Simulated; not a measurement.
**A ladder of methods for GeH2 (SMILES [GeH2])**

GeH2 has 3 atoms, charge 0, and is taken as a singlet. SMILES: `[GeH2]`. The coordinates come from a PBE0-D4/def2-TZVP relaxation.

```xyz
3

Ge   -0.5701    0.4051   -0.2637
H     0.7830    0.7436    0.5090
H    -0.2129   -1.1487   -0.2453
```

Quantity: the energy change with the Ge1–H3 bond stretched from 1.594 to 2.392 Å, in eV. The values are calculated.

```csv
level,kind,program,value (eV),less FCI/STO-3G,CPU time (all runs)
HF/STO-3G (restricted),Hartree–Fock,unnamed code,3.90,+1.26,0.31 s
SVWN5/STO-3G (restricted),LDA,unnamed code,3.08,+0.44,2.6 s
r2SCAN/STO-3G (restricted),meta-GGA,unnamed code,3.15,+0.51,7.5 s
BHLYP/STO-3G (restricted),global hybrid,unnamed code,3.47,+0.83,1.4 s
wB97M-V/STO-3G (restricted),range-separated hybrid,unnamed code,3.42,+0.78,18 s
B2PLYP/STO-3G (restricted),double hybrid,unnamed code,3.19,+0.55,2 s
MP2/STO-3G (restricted),perturbation theory,unnamed code,3.26,+0.62,0.33 s
CCSD/STO-3G (restricted),coupled cluster or CI,unnamed code,2.65,+0.01,0.55 s
FCI/STO-3G,exact in the basis,unnamed code,2.64,0.00,0.91 s
```

FCI/STO-3G is exact within its basis and frozen core, so for wave-function methods in that basis the difference is their error; functionals converge differently with the basis, so for them it is only a difference. A spin-restricted reference rises too steeply as a bond breaks; here HF/STO-3G, SVWN5/STO-3G, r2SCAN/STO-3G, BHLYP/STO-3G, wB97M-V/STO-3G, B2PLYP/STO-3G, MP2/STO-3G lie well above the multireference or unrestricted value. All-electron rows without a relativistic Hamiltonian named are non-relativistic. The first shape isn't each level's own minimum. The values span 2.64 to 3.90 eV. All rows use very small basis sets, so none should be taken for the real molecule's value. In the correlated wave-function rows the outer d shell of Ge is correlated, in sets not made for it. Times are those of the runs behind each value, whatever else they computed, on shared processors: orders of magnitude only.

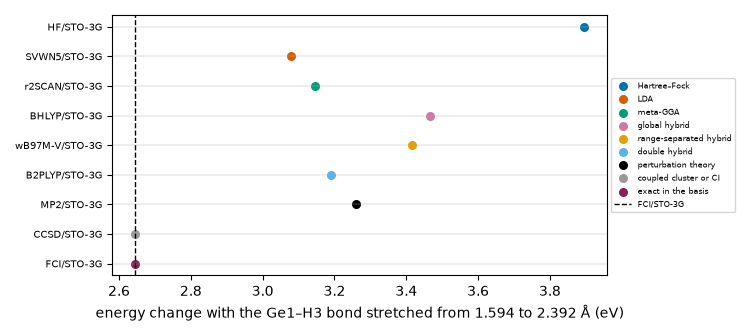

The values of the table, level by level.

Hardware used for the timed runs behind this: one thread of AMD EPYC 7R43 (Zen 3). The hosts were shared, and the program was a development build.
